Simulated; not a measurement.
# Transmission past a defect: (4,0) BN nanotube, vacancy of one N, part 5 of 5

What does the defect do to the conductance?

DFT PBE, plane waves, PAW; relaxation of a wire's period (the session's first sound run).

So far. Step 3 (The perfect wire): At the computed energy nearest the Fermi level there are 0 channels a spin, and the thermal average gives 1.4e-15 G₀; the gap is 1.83 eV. Step 4 (Relaxation of the scattering region): The largest force component on a free atom ends at 0.017 eV/Å, under the limit of 0.06. 

## (5) Transmission between the leads (continued)

Level of this step: DFT PBE, plane waves, PAW; transmission of a junction in a wire.

Open channels of the lead, one spin against energy, zero at the Fermi level:

```csv
energy (eV),"open channels of the lead, one spin"
0.385,0
0.595,1
0.805,1
1.015,1
1.190,1
```

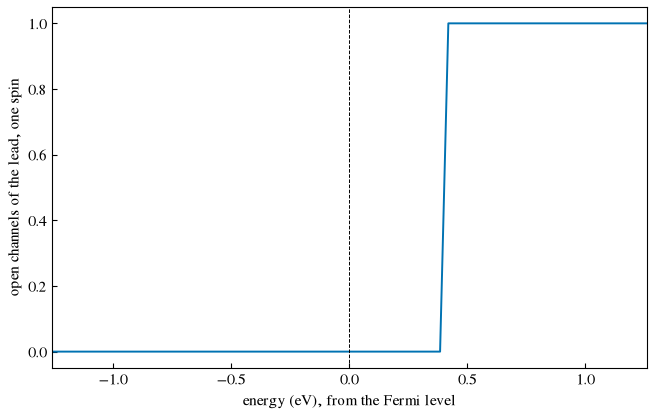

Open channels of the lead, one spin against energy.

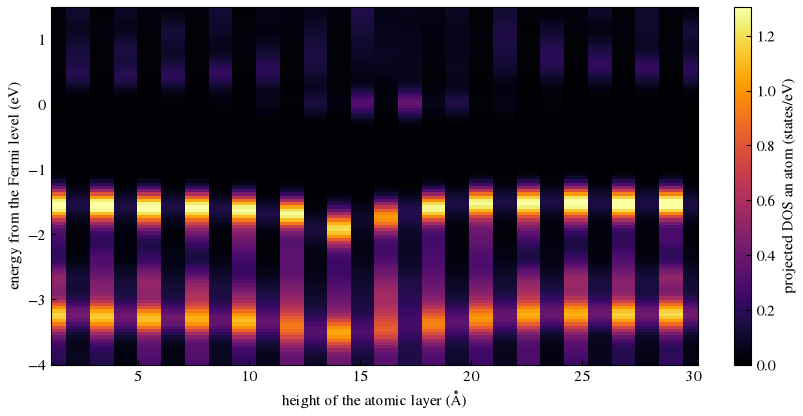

Projected DOS an atom over height of the atomic layer and energy from the Fermi level.  broadened by a Gaussian of 0.15 eV, since few k-points sample the long cell.

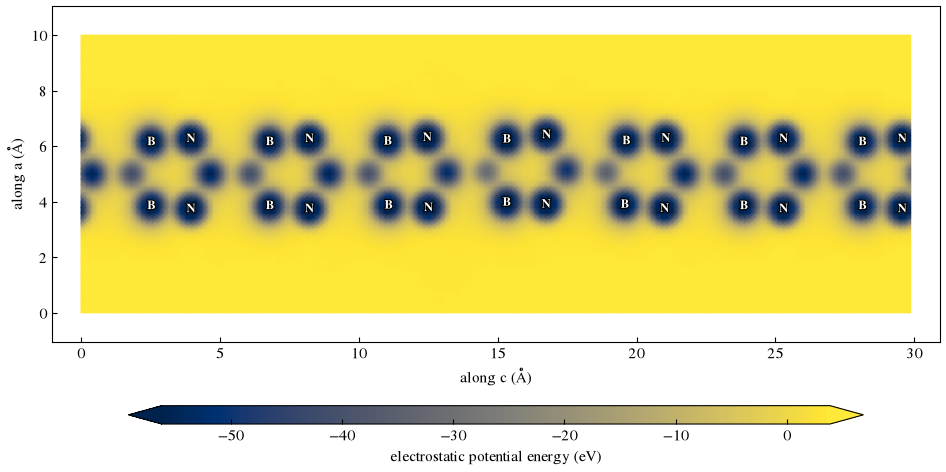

Electrostatic potential energy in the ca plane at fractional y = 0.369, with atoms of B and N within 0.2 Å of it. With pseudopotentials it is smooth inside the atoms' cores, unlike the true potential.

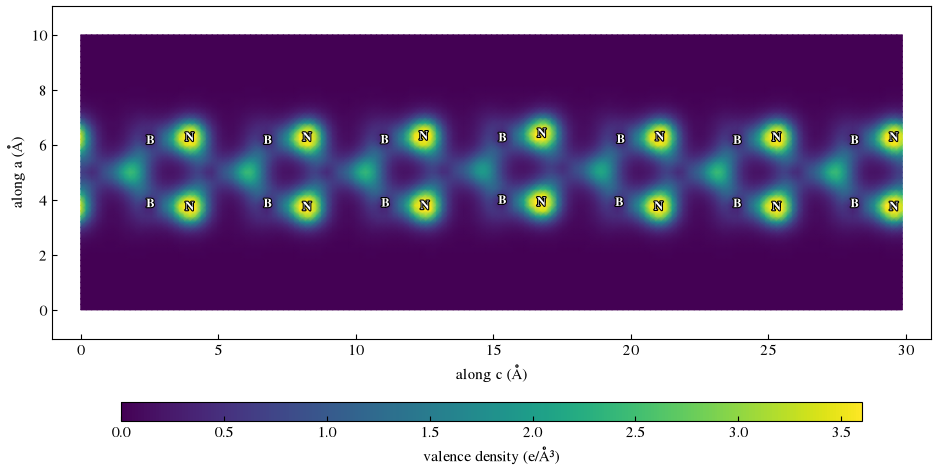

Valence density in the ca plane at fractional y = 0.369, with atoms of B and N within 0.2 Å of it. It is the smooth field of the valence electrons, not physical close to the nuclei.

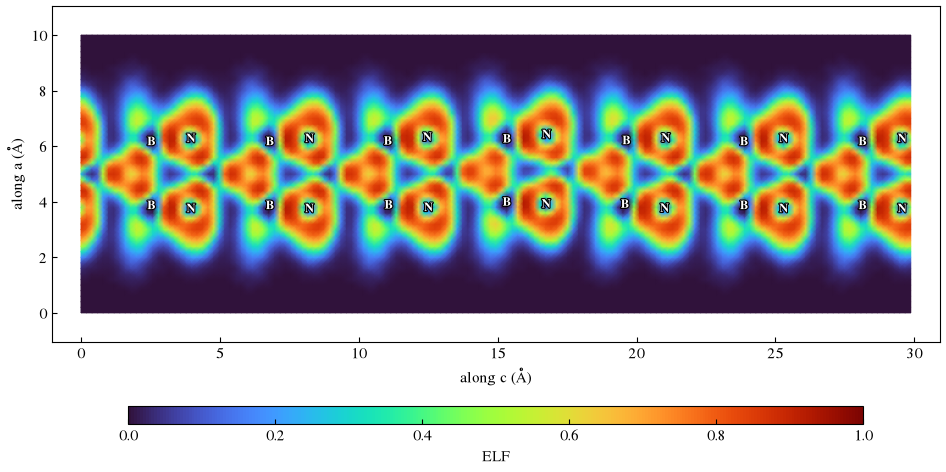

ELF in the ca plane at fractional y = 0.369, with atoms of B and N within 0.2 Å of it. It is the smooth field of the valence electrons, not physical close to the nuclei.

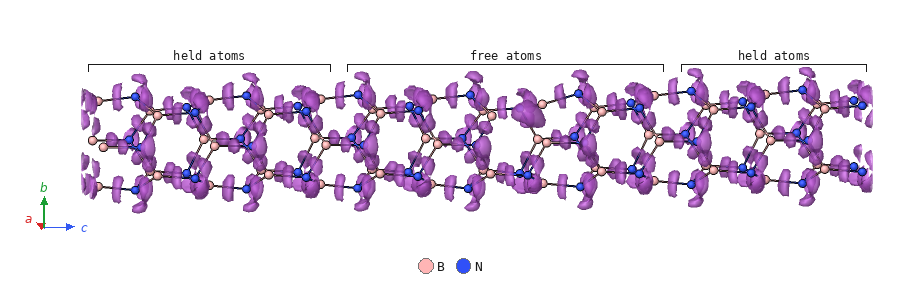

Surface of ELF = 0.85.

The conductance is 1.0e-7 G₀, with 0 channels a spin open in the lead. The lead's Hamiltonian steps by 34.3 meV, which the program calls too much for a lead. The largest term of the program's error estimate is 180 %, from the steps of its leads' Hamiltonians or their offsets.

## (6) Results

```json
{
 "conductance of the perfect wire": "1.4e-15 G₀",
 "conductance, vacancy of one N": "1.0e-7 G₀ (one error term of 180 %, so a rough value at best)"
}
```

**Reading.** Summed over the computed window, 56 % of the lead's open channels pass the defect. The undoped leads have a gap, so the conductance at their level is exponentially small; the transmission in the bands is what a gate or doping would reach. Transport is coherent and elastic here: the atoms are frozen, so scattering by vibrations plays no part. In 1 run the program finds the step of the lead's Hamiltonian too large, so longer leads may change the transmission. One term of the program's error estimate for a conductance, of a junction or of the perfect wire, reaches 180 % in this session. A cutoff under the files' recommended one was taken to save time; its effect on T(E) was not tested here. A cell with an odd number of electrons ran without spin; a level of the scatterer near the Fermi level could split if spin were allowed.

Wall times in the study that this comes from, which may hold more runs than are used here, all on 4 threads of Arm Neoverse V2, shared host:

| run | level | formula | atoms | k-mesh | cutoff | wall time |
| --- | --- | --- | --- | --- | --- | --- |
| cell relaxation | PBE | BN | 16 | 1×1×19 | 420 eV | 31 s |
| SCF and transmission | PBE | BN | 16 | 1×1×19 | 350 eV | 11 min |
| relaxation of atoms | PBE, spin-polarised | B56N55 | 111 | 1×1×1 | 350 eV | 3.6 min |
| SCF, transmission and DOS | PBE | B56N55 | 111 | 1×1×3 | 350 eV | 23 min |

[Logs are printed without paths, hosts, clocks, repeated set-up lines and the standing remarks that a program may print on its own settings, such as how far it seeks lower states.]

[Hosts, paths, dates, database ids (printed as entryN), source tags and the programs' standing remarks are cut or masked in the printed files.]
